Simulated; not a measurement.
Molecular dynamics, with input and output: Ti (part 1 of 3)

The run: molecular dynamics of Ti (slab, 27 atoms in the cell). Method and program: DFT PBE-D3(BJ), scalar-relativistic, plane waves, PAW, PAW set soft_1, no spin polarisation.

The input holds or restrains some coordinates. It belongs to a series of runs on one base structure; here: dynamics from the last frame of the run before. Figures and captions count atoms from 1; the log counts them from 0 in places.

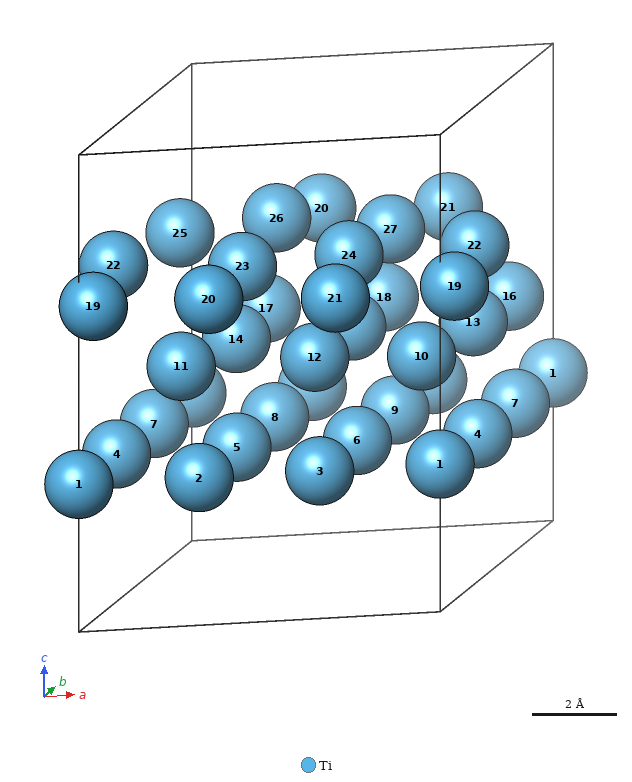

*The input geometry (spheres-only view of the cell of the calculation, with the vacuum cut short, seen slightly off an axis; atoms are numbered from 1 in the order of the input).*

Input:
```yaml
accuracy: low
crystal:
  lattice:
    - [8.85, 0.0, 0.0]
    - [4.425, 7.664325, 0.0]
    - [0.0, 0.0, 17.6846]
  atoms:
    - { symbol: Ti, position: [0.0, 0.0, 0.05654638] }
    - { symbol: Ti, position: [0.33333334, 0.0, 0.05654638] }
    - { symbol: Ti, position: [0.66666667, 0.0, 0.05654638] }
    - { symbol: Ti, position: [0.0, 0.33333333, 0.05654638] }
    - { symbol: Ti, position: [0.33333334, 0.33333333, 0.05654638] }
    - { symbol: Ti, position: [0.66666668, 0.33333333, 0.05654638] }
    - { symbol: Ti, position: [1.0e-08, 0.66666666, 0.05654638] }
    - { symbol: Ti, position: [0.33333334, 0.66666666, 0.05654638] }
    - { symbol: Ti, position: [0.66666668, 0.66666666, 0.05654638] }
    - { symbol: Ti, position: [-0.12224992, 0.22736621, 0.18250192] }
    - { symbol: Ti, position: [0.21040645, 0.23262474, 0.18639956] }
    - { symbol: Ti, position: [0.57411736, 0.2523827, 0.18623112] }
    - { symbol: Ti, position: [-0.08765965, 0.57408989, 0.18527682] }
    - { symbol: Ti, position: [0.25576971, 0.57615051, 0.17998855] }
    - { symbol: Ti, position: [0.5781892, 0.56663527, 0.18953189] }
    - { symbol: Ti, position: [-0.08444347, 0.88429403, 0.18128204] }
    - { symbol: Ti, position: [0.23079635, 0.91970773, 0.17941973] }
    - { symbol: Ti, position: [0.56248308, 0.90472012, 0.1875314] }
    - { symbol: Ti, position: [0.03009893, 0.03170216, 0.3011784] }
    - { symbol: Ti, position: [0.35815137, 0.00479999, 0.30520645] }
    - { symbol: Ti, position: [0.71566853, -0.01747304, 0.29960301] }
    - { symbol: Ti, position: [-0.0185587, 0.36647093, 0.31734899] }
    - { symbol: Ti, position: [0.33807554, 0.36715426, 0.3054255] }
    - { symbol: Ti, position: [0.64068617, 0.34263269, 0.3162715] }
    - { symbol: Ti, position: [0.05991133, 0.70369784, 0.31745705] }
    - { symbol: Ti, position: [0.32402723, 0.71472086, 0.32965262] }
    - { symbol: Ti, position: [0.64257857, 0.70440334, 0.30633349] }
basis:
  ecutwfc: 420.0
kpoints:
  mp_grid: { grid: [2, 2, 1] }
hamiltonian:
  xc: pbe
  dispersion: d3bj
  pseudopotentials: { kind: paw, paw: { folder: soft_1 } }
scf:
  occupations: { method: fermi_dirac, width: 0.1 }
  lower_state_search: "off"
md:
  timestep: 3
  n_steps: 120
  ensemble: nvt_nose_hoover
  temperature: 1350.0
  initial_velocities: maxwell_boltzmann
  seed: 736596
  nose_hoover: { tau: 100.0, chain_length: 1 }
  constraints: [{ sites: [0, 1, 2, 3, 4, 5, 6, 7, 8] }]
```

Run as:
```bash
dft run input.yaml --threads 4 --pin off --max-ram 10240MiB --backend cpu --events-out ev --progress --plain --runs-dir out
```

The program's output:
```
Warning: md: disabling space-group detection — thermal motion breaks the input geometry's symmetry, so no spatial operation reduces the k-mesh or symmetrises the density; time reversal is kept, so that k and −k are solved as one point where they differ and the mesh holds both, and exact exchange and, on two spinor components, a DFT+U term hold to it where the run has them: on two components no moment then forms, and a state that bears one, which a typed moment (crystal.atoms[].spin; refused beside efield: under a hybrid functional) reaches, can lie lower, under hf by electronvolts; crystal.symmetry.detect: false (a key that needs symmetry detection or time reversal refuses this as the deck is read) with time_reversal: false beside it drops time reversal too
Engine: dft, aarch64-unknown-linux-gnu
Pseudopotentials: kind: paw
Pseudopotential: Ti, paw, valence charge 12, recommended cutoff 420 eV (normal), [file]
Functional definition: PBE
  parameter kappa = 0.804
  parameter beta = 0.06672455060314922
  exchange = pbe_x(kappa = kappa, mu = beta*pi^2/3)
  correlation = pbe_c(beta = beta)
Crystal: 27 atoms, lattice volume = 1199.534 Å³
Basis set: ecut = 420 eV, 23465 PW (Γ), exchange–correlation on 120×120×240 points (8 copies of the dense FFT grid, shifted against one another)
Bands: 195, of which v1, the nominal top of the filled ones, is band 162 counted from 1 (161 counted from 0)
Symmetry: 1 space group operations
k-points: 4
Non-local potential: Ti, projectors of the file, l = 0: 3, l = 1: 2, l = 2: 3, l = 3: 1
PAW form: soft (Blöchl's): semilocal exchange-correlation on the pseudo side does not see the compensation charge
PAW one-centre angular grid: Ti, 590 points (default); XC on 64 Gauss nodes
Initial density: superposition of atomic densities (neutral atoms: chi_scale 0, normalization atom)
Initial wavefunctions: pseudopotential atomic-orbital guess
Functional: x = pbe(κ = 0.804, μ = 0.2195149727645171), c = pbe(β = 0.06672455060314922)
SCF iter   1: F=—  HF=-67514.841601 eV  |F-HF|=—  |Δ(HF+E_count)|=         —  Δρ=6.72e-2  dr2=4.19e2  ethr=3.10e-3  ⟨swp⟩=9.8  Hψ=3479  notcnv=0
preconditioner: auto → LDOS  [metal: Δε(μ)=0.028 eV  Ē_g=2.684 eV  σ=0.100 eV  W_gap=0.07  n_scr=198 (ndim 8)  ℏωp=11.1 eV  f_vac=0.491  D(μ)=37.87/eV (n_scr^D=270)  β→1.0]
SCF iter   2: F=—  HF=-67507.671751 eV  |F-HF|=—  |Δ(HF+E_count)|=    7.17e0  Δρ=6.60e-2  dr2=4.26e2  ethr=3.10e-3  ⟨swp⟩=11.0  Hψ=3687  notcnv=0  defer=3
SCF iter   3: F=—  HF=-67483.421934 eV  |F-HF|=—  |Δ(HF+E_count)|=    2.42e1  Δρ=1.22e-2  dr2=3.71e0  ethr=3.10e-3  ⟨swp⟩=7.8  Hψ=2286  notcnv=0  defer=1
SCF iter   4: F=—  HF=-67483.539616 eV  |F-HF|=—  |Δ(HF+E_count)|=   1.18e-1  Δρ=4.13e-3  dr2=1.06e0  ethr=1.14e-3  ⟨swp⟩=7.0  Hψ=1515  notcnv=0  defer=1
SCF iter   5: F=—  HF=-67483.505978 eV  |F-HF|=—  |Δ(HF+E_count)|=   3.36e-2  Δρ=2.71e-3  dr2=1.74e-1  ethr=3.28e-4  ⟨swp⟩=2.0  Hψ=1162  notcnv=0
SCF iter   6: F=—  HF=-67483.494212 eV  |F-HF|=—  |Δ(HF+E_count)|=   1.18e-2  Δρ=9.20e-4  dr2=2.83e-2  ethr=5.36e-5  ⟨swp⟩=2.0  Hψ=1068  notcnv=0
SCF iter   7: F=—  HF=-67483.494913 eV  |F-HF|=—  |Δ(HF+E_count)|=   7.01e-4  Δρ=4.10e-4  dr2=7.21e-3  ethr=8.75e-6  ⟨swp⟩=2.8  Hψ=969  notcnv=0
SCF iter   8: F=—  HF=-67483.494804 eV  |F-HF|=—  |Δ(HF+E_count)|=   1.09e-4  Δρ=1.21e-4  dr2=9.61e-4  ethr=2.22e-6  ⟨swp⟩=3.5  Hψ=1087  notcnv=0
SCF iter   9: F=—  HF=-67483.494859 eV  |F-HF|=—  |Δ(HF+E_count)|=   5.52e-5  Δρ=5.88e-5  dr2=7.63e-5  ethr=2.97e-7  ⟨swp⟩=3.5  Hψ=1195  notcnv=0
SCF iter  10: F=—  HF=-67483.494930 eV  |F-HF|=—  |Δ(HF+E_count)|=   7.12e-5  Δρ=2.50e-5  dr2=1.31e-5  ethr=2.35e-8  ⟨swp⟩=5.0  Hψ=1566  notcnv=0
SCF iter  11: F=—  HF=-67483.495364 eV  |F-HF|=—  |Δ(HF+E_count)|=   4.33e-4  Δρ=6.48e-6  dr2=6.94e-7  ethr=4.04e-9  ⟨swp⟩=3.2  Hψ=1322  notcnv=0
SCF iter  12: F=—  HF=-67483.495364 eV  |F-HF|=—  |Δ(HF+E_count)|=   3.18e-7  Δρ=2.88e-6  dr2=1.41e-7  ethr=2.14e-10  ⟨swp⟩=6.0  Hψ=1805  notcnv=0
SCF iter  13: F=—  HF=-67483.495364 eV  |F-HF|=—  |Δ(HF+E_count)|=   3.66e-8  Δρ=1.34e-6  dr2=3.94e-8  ethr=4.34e-11  ⟨swp⟩=3.8  Hψ=1737  notcnv=0
SCF iter  14: F=-67483.495364 eV  HF=-67483.495364 eV  |F-HF|=3.59e-9  |Δ(HF+E_count)|=   7.03e-8  Δρ=3.58e-7  dr2=4.44e-9  ethr=8.33e-12  ⟨swp⟩=6.0  Hψ=2394  notcnv=0
SCF 1 converged in 14 iterations: F = -67483.495364 eV  dr2 = 4.44e-9
  greatest PAW one-centre occupation: 0.999 electrons in one spin orbital (limit 2), on the Ti atom at site 3 (counted from 0), in its partial waves of l = 0
md step     0: t =     0.00 fs  T =  1350.0 K  F+E_penalty+E_count = -67483.49536405 eV  E_kin = 3.141018 eV  conserved = -67480.35434607 eV  (14 SCF iters)
Initial density: handed on by an earlier stage of this run
Initial wavefunctions: those handed on with the density
iter 1 solved again at ethr=1.35e-4 eV; its pass at ethr=3.10e-3 eV (dr2=4.37e-1 eV) is discarded
SCF iter   1: F=—  HF=-67483.493429 eV  |F-HF|=—  |Δ(HF+E_count)|=         —  Δρ=3.32e-3  dr2=4.52e-1  ethr=1.35e-4  ⟨swp⟩=2.5  Hψ=3669  notcnv=0
preconditioner: auto → LDOS  [metal: Δε(μ)=0.013 eV  Ē_g=2.014 eV  σ=0.100 eV  W_gap=0.03  n_scr=198 (ndim 8)  ℏωp=11.1 eV  f_vac=0.509  D(μ)=60.85/eV (n_scr^D=550)  β→1.0]
SCF iter   2: F=—  HF=-67483.469650 eV  |F-HF|=—  |Δ(HF+E_count)|=   2.38e-2  Δρ=1.71e-3  dr2=7.26e-2  ethr=1.35e-4  ⟨swp⟩=2.0  Hψ=1003  notcnv=0
SCF iter   3: F=—  HF=-67483.463108 eV  |F-HF|=—  |Δ(HF+E_count)|=   6.54e-3  Δρ=5.81e-4  dr2=1.31e-2  ethr=2.24e-5  ⟨swp⟩=2.2  Hψ=1189  notcnv=0
SCF iter   4: F=—  HF=-67483.462051 eV  |F-HF|=—  |Δ(HF+E_count)|=   1.06e-3  Δρ=1.99e-4  dr2=1.34e-3  ethr=4.04e-6  ⟨swp⟩=2.0  Hψ=1065  notcnv=0
SCF iter   5: F=—  HF=-67483.462053 eV  |F-HF|=—  |Δ(HF+E_count)|=   1.86e-6  Δρ=5.41e-5  dr2=8.56e-5  ethr=4.14e-7  ⟨swp⟩=2.0  Hψ=1005  notcnv=0
SCF iter   6: F=—  HF=-67483.462065 eV  |F-HF|=—  |Δ(HF+E_count)|=   1.23e-5  Δρ=2.48e-5  dr2=1.42e-5  ethr=2.64e-8  ⟨swp⟩=3.0  Hψ=1136  notcnv=0
SCF iter   7: F=—  HF=-67483.462521 eV  |F-HF|=—  |Δ(HF+E_count)|=   4.56e-4  Δρ=8.18e-6  dr2=1.32e-6  ethr=4.37e-9  ⟨swp⟩=2.2  Hψ=1067  notcnv=0
SCF iter   8: F=—  HF=-67483.462521 eV  |F-HF|=—  |Δ(HF+E_count)|=   2.50e-7  Δρ=3.43e-6  dr2=2.27e-7  ethr=4.08e-10  ⟨swp⟩=2.8  Hψ=1262  notcnv=0
SCF iter   9: F=—  HF=-67483.462521 eV  |F-HF|=—  |Δ(HF+E_count)|=   4.15e-8  Δρ=1.23e-6  dr2=3.26e-8  ethr=7.00e-11  ⟨swp⟩=3.5  Hψ=1573  notcnv=0
SCF iter  10: F=-67483.462521 eV  HF=-67483.462521 eV  |F-HF|=1.98e-9  |Δ(HF+E_count)|=   7.90e-8  Δρ=4.80e-7  dr2=4.95e-9  ethr=8.33e-12  ⟨swp⟩=5.0  Hψ=2323  notcnv=0
SCF 2 converged in 10 iterations: F = -67483.462521 eV  dr2 = 4.95e-9
md step     1: t =     3.00 fs  T =  1336.0 K  F+E_penalty+E_count = -67483.46252137 eV  E_kin = 3.108467 eV  conserved = -67480.35406156 eV  (10 SCF iters, 3 dispersion substeps)
[... from here on the SCF iterations and repeated set-up lines of each step are left out, up to the last step ...]
md step     2: t =     6.00 fs  T =  1315.1 K  F+E_penalty+E_count = -67483.41347709 eV  E_kin = 3.059817 eV  conserved = -67480.35373564 eV  (10 SCF iters, 3 dispersion substeps)
md step     3: t =     9.00 fs  T =  1289.6 K  F+E_penalty+E_count = -67483.35356966 eV  E_kin = 3.000433 eV  conserved = -67480.35342161 eV  (10 SCF iters, 3 dispersion substeps)
md step     4: t =    12.00 fs  T =  1261.7 K  F+E_penalty+E_count = -67483.28799550 eV  E_kin = 2.935561 eV  conserved = -67480.35316515 eV  (10 SCF iters, 3 dispersion substeps)
md step     5: t =    15.00 fs  T =  1233.4 K  F+E_penalty+E_count = -67483.22112843 eV  E_kin = 2.869644 eV  conserved = -67480.35299297 eV  (6 SCF iters, 3 dispersion substeps)
md step     6: t =    18.00 fs  T =  1206.0 K  F+E_penalty+E_count = -67483.15610998 eV  E_kin = 2.805911 eV  conserved = -67480.35290826 eV  (4 SCF iters, 3 dispersion substeps)
md step     7: t =    21.00 fs  T =  1180.4 K  F+E_penalty+E_count = -67483.09478964 eV  E_kin = 2.746315 eV  conserved = -67480.35289053 eV  (4 SCF iters, 3 dispersion substeps)
md step     8: t =    24.00 fs  T =  1156.9 K  F+E_penalty+E_count = -67483.03798265 eV  E_kin = 2.691778 eV  conserved = -67480.35290535 eV  (4 SCF iters, 3 dispersion substeps)
md step     9: t =    27.00 fs  T =  1135.8 K  F+E_penalty+E_count = -67482.98590756 eV  E_kin = 2.642615 eV  conserved = -67480.35292133 eV  (4 SCF iters, 3 dispersion substeps)
md step    10: t =    30.00 fs  T =  1117.0 K  F+E_penalty+E_count = -67482.93861324 eV  E_kin = 2.598945 eV  conserved = -67480.35292081 eV  (9 SCF iters, 3 dispersion substeps)
md step    11: t =    33.00 fs  T =  1100.7 K  F+E_penalty+E_count = -67482.89623369 eV  E_kin = 2.560949 eV  conserved = -67480.35290592 eV  (5 SCF iters, 3 dispersion substeps)
md step    12: t =    36.00 fs  T =  1086.9 K  F+E_penalty+E_count = -67482.85898584 eV  E_kin = 2.528865 eV  conserved = -67480.35289576 eV  (5 SCF iters, 3 dispersion substeps)
md step    13: t =    39.00 fs  T =  1075.7 K  F+E_penalty+E_count = -67482.82695590 eV  E_kin = 2.502798 eV  conserved = -67480.35290939 eV  (4 SCF iters, 3 dispersion substeps)
md step    14: t =    42.00 fs  T =  1066.9 K  F+E_penalty+E_count = -67482.79982355 eV  E_kin = 2.482451 eV  conserved = -67480.35295638 eV  (4 SCF iters, 3 dispersion substeps)
md step    15: t =    45.00 fs  T =  1060.3 K  F+E_penalty+E_count = -67482.77670535 eV  E_kin = 2.466972 eV  conserved = -67480.35303341 eV  (4 SCF iters, 3 dispersion substeps)
md step    16: t =    48.00 fs  T =  1055.2 K  F+E_penalty+E_count = -67482.75624465 eV  E_kin = 2.455053 eV  conserved = -67480.35311537 eV  (4 SCF iters, 3 dispersion substeps)
md step    17: t =    51.00 fs  T =  1051.0 K  F+E_penalty+E_count = -67482.73694950 eV  E_kin = 2.445257 eV  conserved = -67480.35316507 eV  (5 SCF iters, 3 dispersion substeps)
md step    18: t =    54.00 fs  T =  1047.2 K  F+E_penalty+E_count = -67482.71765564 eV  E_kin = 2.436460 eV  conserved = -67480.35315363 eV  (4 SCF iters, 3 dispersion substeps)
md step    19: t =    57.00 fs  T =  1043.7 K  F+E_penalty+E_count = -67482.69793030 eV  E_kin = 2.428249 eV  conserved = -67480.35307037 eV  (4 SCF iters, 3 dispersion substeps)
md step    20: t =    60.00 fs  T =  1040.6 K  F+E_penalty+E_count = -67482.67825501 eV  E_kin = 2.421107 eV  conserved = -67480.35292204 eV  (9 SCF iters, 3 dispersion substeps)
md step    21: t =    63.00 fs  T =  1038.5 K  F+E_penalty+E_count = -67482.65991798 eV  E_kin = 2.416308 eV  conserved = -67480.35273709 eV  (5 SCF iters, 3 dispersion substeps)
md step    22: t =    66.00 fs  T =  1038.2 K  F+E_penalty+E_count = -67482.64465005 eV  E_kin = 2.415561 eV  conserved = -67480.35255561 eV  (4 SCF iters, 3 dispersion substeps)
md step    23: t =    69.00 fs  T =  1040.3 K  F+E_penalty+E_count = -67482.63413608 eV  E_kin = 2.420555 eV  conserved = -67480.35240471 eV  (4 SCF iters, 3 dispersion substeps)
md step    24: t =    72.00 fs  T =  1045.5 K  F+E_penalty+E_count = -67482.62957348 eV  E_kin = 2.432505 eV  conserved = -67480.35230347 eV  (5 SCF iters, 3 dispersion substeps)
md step    25: t =    75.00 fs  T =  1053.8 K  F+E_penalty+E_count = -67482.63140985 eV  E_kin = 2.451894 eV  conserved = -67480.35225916 eV  (4 SCF iters, 3 dispersion substeps)
md step    26: t =    78.00 fs  T =  1065.2 K  F+E_penalty+E_count = -67482.63929663 eV  E_kin = 2.478423 eV  conserved = -67480.35226229 eV  (4 SCF iters, 3 dispersion substeps)
md step    27: t =    81.00 fs  T =  1079.3 K  F+E_penalty+E_count = -67482.65220563 eV  E_kin = 2.511110 eV  conserved = -67480.35230026 eV  (4 SCF iters, 3 dispersion substeps)
```

Timing: the PBE-D3(BJ) dynamics run behind this (27 atoms in its input) took 35 min on 4 threads of Arm Neoverse V1, with a peak memory of 4.8 GiB. The host was shared, and the program was a development build.
